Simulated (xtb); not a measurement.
# Calculation of the molecule and its ions of SiH₂F

System: SiH₂F, multiplicity 2, SMILES F[SiH2].
Method: GFN1-xTB (xtb 6.7.1).

The geometry was optimised with GFN1-xTB.

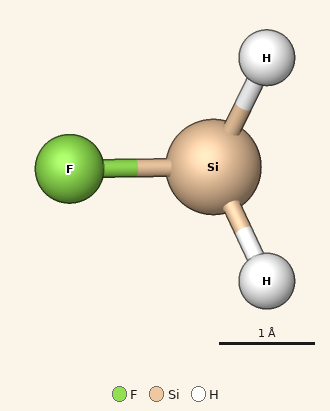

Fig. 1: The structure (ball-and-stick view, seen on its broad side). Bond lengths as drawn: F–Si 1.60 Å and H–Si 1.47 Å.

## Input (coord)
```
$coord
      2.253309431004      1.229058974195     -0.768003594309  f
     -0.164595145455     -0.583074995753     -0.661630910754  si
     -2.246109574469      1.218325329807     -0.344534867042  h
      0.157414186181     -1.864309308250      1.774169372105  h
$end
```

## File .CHRG
```
0
```

## File .UHF
```
1
```

Command:
```bash
xtb coord --acc 100 --vipea --gfn 1 -P 1 > run.log 2> xtb.err
```

## Log
```
* xtb version 6.7.1
   ID    Z sym.   atoms
    1    9 f      1
    2   14 si     2
    3    1 h      3, 4

           -------------------------------------------------
          |                Calculation Setup                |
           -------------------------------------------------

          program call               : xtb coord --acc 100 --vipea --gfn 1 -P 1
          coordinate file            : coord
          omp threads                :                     1

           -------------------------------------------------
          |                 G F N 1 - x T B                 |
           -------------------------------------------------

      * Hamiltonian:
        H0-scaling (s, p, d)           1.850000    2.250000    2.000000
        zeta-weighting                 0.000000
      * Dispersion:
        s8                             2.400000
        a1                             0.630000
        a2                             5.000000
        s9                             0.000000
      * Repulsion:
        kExp                           1.500000
        rExp                           1.000000
      * Coulomb:
        alpha                          2.000000
        third order                    atomic
        anisotropic                    false
      * Halogen bond correction:
        rad-scale                      1.300000
        damping                        0.440000

          ...................................................
          :                      SETUP                      :
          :.................................................:
          :  # basis functions                  18          :
          :  # atomic orbitals                  17          :
          :  # shells                            9          :
          :  # electrons                        13          :
          :  # halogen bonds                     0          :
          :  max. iterations                   250          :
          :  Hamiltonian                  GFN1-xTB          :
          :  restarted?                      false          :
          :  GBSA solvation                  false          :
          :  PC potential                    false          :
          :  electronic temp.          300.0000000     K    :
          :  accuracy                  100.0000000          :
          :  -> integral cutoff          0.2000000E+02      :
          :  -> integral neglect         0.1000000E-05      :
          :  -> SCF convergence          0.1000000E-03 Eh   :
          :  -> wf. convergence          0.2000000E-02 e    :
          :  Broyden damping             0.4000000          :
          :  net charge                          0          :
          :  unpaired electrons                  1          :
          ...................................................

 iter      E             dE          RMSdq      gap      omega  full diag
   1     -8.0884751 -0.808848E+01  0.515E+00    4.07       0.0  T
   2     -8.0995798 -0.111046E-01  0.281E+00    3.97       1.0  T
   3     -8.0998796 -0.299825E-03  0.597E-01    3.89       1.0  T
   4     -8.1004303 -0.550742E-03  0.197E-01    3.92       1.0  T
   5     -8.1004558 -0.254677E-04  0.289E-02    3.93       1.7  T
   6     -8.1004560 -0.230298E-06  0.561E-03    3.92       8.9  T
   7     -8.1004562 -0.148166E-06  0.818E-05    3.93     611.4  T

   *** convergence criteria satisfied after 7 iterations ***

         #    Occupation            Energy/Eh            Energy/eV
      -------------------------------------------------------------
         1        2.0000           -0.8419734             -22.9113
         2        2.0000           -0.6047992             -16.4574
         3        2.0000           -0.5533336             -15.0570
         4        2.0000           -0.5524967             -15.0342
         5        2.0000           -0.5297834             -14.4161
         6        2.0000           -0.4612125             -12.5502
         7        1.0000           -0.3355712              -9.1314 (HOMO)
         8                         -0.1913278              -5.2063 (LUMO)
         9                         -0.1702839              -4.6337
        10                         -0.1218707              -3.3163
        11                         -0.0579179              -1.5760
        12                         -0.0346068              -0.9417
       ...                                ...                  ...
        17                          1.3200511              35.9204
      -------------------------------------------------------------
                  HL-Gap            0.1442433 Eh            3.9251 eV
             Fermi-level           -0.3309207 Eh           -9.0048 eV

 SCC (total)                   0 d,  0 h,  0 min,  0.006 sec
 SCC setup                      ...        0 min,  0.000 sec (  2.114%)
 Dispersion                     ...        0 min,  0.000 sec (  0.771%)
 classical contributions        ...        0 min,  0.000 sec (  0.365%)
 integral evaluation            ...        0 min,  0.001 sec ( 24.477%)
 iterations                     ...        0 min,  0.002 sec ( 36.447%)
 molecular gradient             ...        0 min,  0.002 sec ( 31.059%)
 printout                       ...        0 min,  0.000 sec (  4.226%)

         :::::::::::::::::::::::::::::::::::::::::::::::::::::
         ::                     SUMMARY                     ::
         :::::::::::::::::::::::::::::::::::::::::::::::::::::
         :: total energy              -8.072161355721 Eh    ::
         :: gradient norm              0.000051770031 Eh/a0 ::
         :: HOMO-LUMO gap              3.925061018123 eV    ::
         ::.................................................::
         :: SCC energy                -8.100456187452 Eh    ::
         :: -> electrostatic           0.011472233058 Eh    ::
         :: repulsion energy           0.028847907827 Eh    ::
         :: dispersion energy         -0.000553076097 Eh    ::
         :: halogen bond corr.         0.000000000000 Eh    ::
         :: add. restraining           0.000000000000 Eh    ::
         :: total charge               0.000000000000 e     ::
         :::::::::::::::::::::::::::::::::::::::::::::::::::::

           -------------------------------------------------
          |        vertical delta SCC IP calculation        |
           -------------------------------------------------

 iter      E             dE          RMSdq      gap      omega  full diag
   1     -7.5928171 -0.759282E+01  0.333E+00    3.42       0.0  T
   2     -7.6283346 -0.355175E-01  0.231E+00    3.00       1.0  T
   3     -7.6307690 -0.243441E-02  0.155E+00    3.11       1.0  T
   4     -7.6295204  0.124860E-02  0.463E-01    3.00       1.0  T
   5     -7.6316333 -0.211292E-02  0.245E-01    3.14       1.0  T
   6     -7.6318687 -0.235401E-03  0.152E-01    3.06       1.0  T
   7     -7.6321260 -0.257270E-03  0.854E-03    3.09       5.9  T
   8     -7.6321266 -0.596721E-06  0.391E-03    3.09      12.8  T
   9     -7.6321267 -0.152370E-06  0.520E-05    3.09     961.2  T
     SCC iter.                  ...        0 min,  0.002 sec
     gradient                   ...        0 min,  0.002 sec
------------------------------------------------------------------------
empirical IP shift (eV):    4.8455
delta SCC IP (eV):    7.8984
------------------------------------------------------------------------
           -------------------------------------------------
          |        vertical delta SCC EA calculation        |
           -------------------------------------------------

 iter      E             dE          RMSdq      gap      omega  full diag
   1     -8.2927392 -0.829274E+01  0.655E+00    3.54       0.0  T
   2     -8.3038122 -0.110730E-01  0.434E+00    4.12       1.0  T
   3     -8.3254719 -0.216597E-01  0.299E+00    4.14       1.0  T
   4     -8.3433816 -0.179097E-01  0.284E+00    4.17       1.0  T
   5     -8.3489091 -0.552745E-02  0.229E+00    4.14       1.0  T
   6     -8.3830839 -0.341749E-01  0.199E+00    4.03       1.0  T
   7     -8.7573675 -0.374284E+00  0.547E+00    3.73       1.0  T
   8     -8.7334964  0.238711E-01  0.533E+00    3.75       1.0  T
   9     -8.6641214  0.693750E-01  0.479E+00    3.80       1.0  T
  10     -8.3853695  0.278752E+00  0.200E+00    4.02       1.0  T
  11     -8.3612799  0.240896E-01  0.163E+00    4.07       1.0  T
  12     -8.3510752  0.102047E-01  0.143E+00    4.09       1.0  T
  13     -8.3448263  0.624885E-02  0.136E+00    4.11       1.0  T
  14     -8.3345981  0.102283E-01  0.265E+00    4.12       1.0  T
  15     -8.3282555  0.634253E-02  0.776E+00    3.91       1.0  T
  16     -9.2035422 -0.875287E+00  0.247E+01    2.57       1.0  T
  17    -43.7932913 -0.345897E+02  0.738E+01    0.36       1.0  T
  18    -43.7746334  0.186580E-01  0.805E+01    0.43       1.0  T
  19    -38.5694072  0.520523E+01  0.614E+01    0.00       1.0  T
  20     -7.6769369  0.308925E+02  0.137E+01    3.54       1.0  T
  21     -8.2045148 -0.527578E+00  0.558E+00    3.81       1.0  T
  22     -8.3340950 -0.129580E+00  0.300E+00    4.08       1.0  T
  23     -8.3209517  0.131433E-01  0.598E+00    3.98       1.0  T
  24     -8.3227242 -0.177246E-02  0.967E+00    3.79       1.0  T
  25     -9.0176786 -0.694954E+00  0.232E+01    2.73       1.0  T
  26    -21.3710235 -0.123533E+02  0.493E+01    0.21       1.0  T
  27     -8.2063090  0.131647E+02  0.875E+00    3.66       1.0  T
  28     -8.3394956 -0.133187E+00  0.356E+00    4.02       1.0  T
  29     -8.3336508  0.584478E-02  0.946E+00    3.79       1.0  T
  30    -11.6912999 -0.335765E+01  0.353E+01    1.29       1.0  T
  31     -9.9562338  0.173507E+01  0.255E+01    2.69       1.0  T
  32    -31.7127334 -0.217565E+02  0.568E+01    0.08       1.0  T
  33     -8.1800692  0.235327E+02  0.743E+00    3.71       1.0  T
  34     -9.0417940 -0.861725E+00  0.223E+01    2.90       1.0  T
  35    -29.0130944 -0.199713E+02  0.555E+01    0.05       1.0  T
  36     -8.2964534  0.207166E+02  0.666E+00    3.69       1.0  T
  37     -9.6708796 -0.137443E+01  0.279E+01    2.11       1.0  T
  38    -16.0048016 -0.633392E+01  0.432E+01    0.58       1.0  T
  39     -8.9067146  0.709809E+01  0.185E+01    3.26       1.0  T
  40    -23.6783360 -0.147716E+02  0.516E+01    0.08       1.0  T
  41     -8.7002148  0.149781E+02  0.160E+01    3.27       1.0  T
  42    -33.5105919 -0.248104E+02  0.586E+01    0.07       1.0  T
  43     -8.4301696  0.250804E+02  0.114E+01    3.43       1.0  T
  44    -29.1186282 -0.206885E+02  0.563E+01    0.05       1.0  T
  45     -8.3297506  0.207889E+02  0.575E+00    3.83       1.0  T
  46     -8.2138518  0.115899E+00  0.917E+00    3.85       1.0  T
  47     -8.2775424 -0.636906E-01  0.485E+00    4.09       1.0  T
  48     -8.7567494 -0.479207E+00  0.914E+00    3.42       1.0  T
  49    -20.2988474 -0.115421E+02  0.314E+01    0.63       1.0  T
  50    -40.5872442 -0.202884E+02  0.373E+01    0.00       1.0  T
  51    -44.4626860 -0.387544E+01  0.345E+01    0.44       1.0  T
  52    -44.7242164 -0.261530E+00  0.337E+01    0.98       1.0  T
  53    -44.7429908 -0.187744E-01  0.341E+01    1.40       1.0  T
  54    -44.7416699  0.132094E-02  0.341E+01    1.46       1.0  T
  55    -44.7392214  0.244852E-02  0.338E+01    1.15       1.0  T
  56    -44.6231815  0.116040E+00  0.341E+01    0.63       1.0  T
  57    -43.8433643  0.779817E+00  0.358E+01    0.16       1.0  T
  58    -39.6366743  0.420669E+01  0.379E+01    0.02       1.0  T
  59    -27.0869877  0.125497E+02  0.356E+01    0.11       1.0  T
  60    -29.6925560 -0.260557E+01  0.371E+01    0.06       1.0  T
  61    -31.1215534 -0.142900E+01  0.377E+01    0.07       1.0  T
  62    -16.0776537  0.150439E+02  0.263E+01    1.26       1.0  T
  63    -14.6423444  0.143531E+01  0.224E+01    1.77       1.0  T
  64    -13.7697105  0.872634E+00  0.185E+01    2.44       1.0  T
  65    -11.9176572  0.185205E+01  0.131E+01    3.12       1.0  T
  66    -12.8840529 -0.966396E+00  0.155E+01    3.04       1.0  T
  67    -13.1000421 -0.215989E+00  0.155E+01    3.08       1.0  T
  68    -13.0861091  0.139331E-01  0.153E+01    3.12       1.0  T
  69    -13.5947892 -0.508680E+00  0.163E+01    2.92       1.0  T
  70    -13.5900126  0.477655E-02  0.161E+01    2.97       1.0  T
  71    -13.9666494 -0.376637E+00  0.167E+01    2.84       1.0  T
  72    -13.9755868 -0.893745E-02  0.167E+01    2.85       1.0  T
  73    -14.1896996 -0.214113E+00  0.170E+01    2.79       1.0  T
  74    -14.1904636 -0.764036E-03  0.171E+01    2.78       1.0  T
  75    -14.2214811 -0.310175E-01  0.171E+01    2.77       1.0  T
  76    -14.4553141 -0.233833E+00  0.175E+01    2.69       1.0  T
  77    -14.5580169 -0.102703E+00  0.176E+01    2.68       1.0  T
  78    -14.6555067 -0.974898E-01  0.177E+01    2.67       1.0  T
  79    -14.4665226  0.188984E+00  0.176E+01    2.69       1.0  T
  80    -13.8001481  0.666374E+00  0.169E+01    2.79       1.0  T
  81    -12.8723106  0.927838E+00  0.160E+01    2.89       1.0  T
  82    -11.5938521  0.127846E+01  0.144E+01    3.06       1.0  T
  83    -10.1789376  0.141491E+01  0.119E+01    3.15       1.0  T
  84     -8.9556664  0.122327E+01  0.864E+00    3.36       1.0  T
  85     -8.3794989  0.576167E+00  0.632E+00    3.70       1.0  T
  86     -8.2703229  0.109176E+00  0.578E+00    3.93       1.0  T
  87     -8.2251802  0.451427E-01  0.650E+00    3.97       1.0  T
  88     -8.0733060  0.151874E+00  0.124E+01    3.63       1.0  T
  89     -8.0520829  0.212231E-01  0.190E+01    2.85       1.0  T
  90     -8.1136364 -0.615535E-01  0.215E+01    2.54       1.0  T
  91     -8.7784036 -0.664767E+00  0.299E+01    1.63       1.0  T
  92     -9.2625548 -0.484151E+00  0.330E+01    1.31       1.0  T
  93    -12.4273095 -0.316475E+01  0.415E+01    0.55       1.0  T
  94    -18.1598926 -0.573258E+01  0.489E+01    0.14       1.0  T
  95    -28.9589493 -0.107991E+02  0.570E+01    0.05       1.0  T
  96    -32.8871391 -0.392819E+01  0.686E+01    0.02       1.0  T
  97    -40.3510530 -0.746391E+01  0.801E+01    0.19       1.0  T
  98    -39.7098691  0.641184E+00  0.850E+01    0.45       1.0  T
  99    -40.1407229 -0.430854E+00  0.895E+01    0.67       1.0  T
 100    -40.2779151 -0.137192E+00  0.933E+01    0.89       1.0  T
 101    -40.5200806 -0.242166E+00  0.977E+01    1.15       1.0  T
 102    -40.6947475 -0.174667E+00  0.102E+02    1.38       1.0  T
 103    -40.8354164 -0.140669E+00  0.106E+02    1.59       1.0  T
 104    -40.9308718 -0.954554E-01  0.109E+02    1.75       1.0  T
 105    -40.9881568 -0.572850E-01  0.112E+02    1.87       1.0  T
 106    -41.0139522 -0.257955E-01  0.113E+02    1.94       1.0  T
 107    -41.0165309 -0.257867E-02  0.113E+02    1.95       1.0  T
 108    -41.0045793  0.119516E-01  0.112E+02    1.88       1.0  T
 109    -40.9871922  0.173870E-01  0.109E+02    1.71       1.0  T
 110    -40.9756957  0.114966E-01  0.105E+02    1.43       1.0  T
 111    -40.9922156 -0.165199E-01  0.988E+01    1.04       1.0  T
 112    -41.1285873 -0.136372E+00  0.912E+01    0.53       1.0  T
 113    -42.4106299 -0.128204E+01  0.810E+01    0.03       1.0  T
 114    -39.4007652  0.300986E+01  0.669E+01    0.00       1.0  T
 115     -8.2877539  0.311130E+02  0.128E+01    4.27       1.0  T
 116     -8.3241806 -0.364267E-01  0.605E+00    4.32       1.0  T
 117     -9.6226392 -0.129846E+01  0.103E+01    3.50       1.0  T
 118     -9.0383804  0.584259E+00  0.882E+00    4.00       1.0  T
 119    -14.7511842 -0.571280E+01  0.199E+01    2.48       1.0  T
 120    -19.1280558 -0.437687E+01  0.198E+01    2.04       1.0  T
 121    -34.0895009 -0.149614E+02  0.295E+01    0.22       1.0  T
 122    -42.7791847 -0.868968E+01  0.291E+01    0.00       1.0  T
 123    -40.0379622  0.274122E+01  0.268E+01    0.39       1.0  T
 124    -42.4090850 -0.237112E+01  0.258E+01    0.09       1.0  T
 125    -41.6924955  0.716589E+00  0.244E+01    0.27       1.0  T
 126    -43.0666451 -0.137415E+01  0.231E+01    0.04       1.0  T
 127    -43.4739576 -0.407313E+00  0.214E+01    0.01       1.0  T
 128    -44.0517496 -0.577792E+00  0.191E+01    0.00       1.0  T
 129    -44.4045773 -0.352828E+00  0.165E+01    0.04       1.0  T
 130    -44.6373278 -0.232750E+00  0.137E+01    0.14       1.0  T
 131    -44.7570171 -0.119689E+00  0.109E+01    0.27       1.0  T
 132    -44.8135830 -0.565659E-01  0.833E+00    0.43       1.0  T
 133    -44.8394137 -0.258308E-01  0.605E+00    0.57       1.0  T
 134    -44.8505521 -0.111384E-01  0.415E+00    0.70       1.0  T
 135    -44.8549339 -0.438185E-02  0.266E+00    0.80       1.0  T
 136    -44.8563894 -0.145546E-02  0.157E+00    0.88       1.0  T
 137    -44.8567080 -0.318587E-03  0.843E-01    0.94       1.0  T
 138    -44.8566765  0.314353E-04  0.484E-01    0.97       1.0  T
 139    -44.8566004  0.761537E-04  0.440E-01    0.99       1.0  T
 140    -44.8565677  0.327123E-04  0.477E-01    0.99       1.0  T
 141    -44.8565822 -0.145548E-04  0.474E-01    0.99       1.0  T
 142    -44.8566259 -0.436620E-04  0.417E-01    0.98       1.0  T
 143    -44.8566718 -0.459069E-04  0.326E-01    0.97       1.0  T
 144    -44.8567019 -0.301414E-04  0.233E-01    0.96       1.0  T
 145    -44.8567177 -0.158046E-04  0.157E-01    0.95       1.0  T
 146    -44.8567249 -0.716539E-05  0.997E-02    0.95       1.0  T
 147    -44.8567278 -0.288500E-05  0.601E-02    0.95       1.0  T
 148    -44.8567288 -0.103824E-05  0.343E-02    0.94       1.5  T
 149    -44.8567292 -0.336436E-06  0.181E-02    0.94       2.8  T
 150    -44.8567293 -0.950114E-07  0.784E-03    0.94       6.4  T
     SCC iter.                  ...        0 min,  0.098 sec
     gradient                   ...        0 min,  0.003 sec
------------------------------------------------------------------------
empirical EA shift (eV):    4.8455
delta SCC EA (eV):  995.3436
------------------------------------------------------------------------
           -------------------------------------------------
          |                Property Printout                |
           -------------------------------------------------

    * Orbital Energies and Occupations

         #    Occupation            Energy/Eh            Energy/eV
      -------------------------------------------------------------
         1        2.0000          -27.5824663            -750.5571
         2        2.0000          -26.5936044            -723.6488
         3        2.0000          -21.6202023            -588.3156
         4        2.0000          -20.9887382            -571.1326
         5        2.0000          -20.4550376            -556.6099
         6        2.0000          -20.3205973            -552.9516
         7        2.0000          -20.0000411            -544.2288 (HOMO)
         8                        -19.9654057            -543.2863 (LUMO)
         9                        -19.8932509            -541.3229
        10                        -12.6061735            -343.0314
        11                        -12.2257820            -332.6805
        12                        -12.2220332            -332.5785
        13                        -11.3778613            -309.6074
        14                          0.2841250               7.7314
        15                          0.7000240              19.0486
        16                          7.1330278             194.0996
        17                          8.4627690             230.2837
      -------------------------------------------------------------
                  HL-Gap            0.0346354 Eh            0.9425 eV
             Fermi-level          -19.9827234 Eh         -543.7576 eV

  Mulliken/CM5 charges         n(s)   n(p)   n(d)
     1f     7.37579  7.39496  -0.216 -0.160  0.000
     2si  -11.83762-12.02695   2.396  6.696  6.745
     3h     1.73092  1.81600  -0.731  0.000  0.000
     4h     1.73090  1.81598  -0.731  0.000  0.000

Wiberg/Mayer (AO) data.
largest (>0.10) Wiberg bond orders for each atom

 ---------------------------------------------------------------------------
     #   Z sym  total        # sym  WBO       # sym  WBO       # sym  WBO
 ---------------------------------------------------------------------------
     1   9 f   -0.835
     2  14 si  -4.792
     3   1 h   -1.952
     4   1 h   -1.952
 ---------------------------------------------------------------------------

 dipole moment from electron density (au)
     X       Y       Z
  14.7480  14.2564   4.0119  total (Debye):   53.125

           -------------------------------------------------
          | TOTAL ENERGY              -44.828434437786 Eh   |
          | GRADIENT NORM              31.848742922573 Eh/α |
          | HOMO-LUMO GAP               0.942476584348 eV   |
           -------------------------------------------------

------------------------------------------------------------------------
------------------------------------------------------------------------
 total:
 *  cpu-time:     0 d,  0 h,  0 min,  0.119 sec
 * ratio c/w:     0.953 speedup
 SCF:
 *  cpu-time:     0 d,  0 h,  0 min,  0.108 sec
 * ratio c/w:     0.949 speedup
```

## Key numbers

- outcome: converged
- electrons treated: 13
- total energy: −8.072161 hartree
- dispersion energy: −0.000553 hartree
- basis functions: 18
- hardware: 1 thread of Intel Xeon @ 2.50GHz (Skylake/Cascade Lake), 189 GiB of memory available, shared host
- peak memory: 0.072 GiB

## Notes

Settings chosen away from the usual ones: method = gfn1-xtb; task = vipea; x = {"accuracy": 100}; geo = {"prev": "A"}. These settings are looser than, or depart from, a standard set-up, so the numbers are not reference values for this system. The record of the run, not the program, notes: charge collapse: unphysical solution; no spin polarisation: high-spin states lie too high.
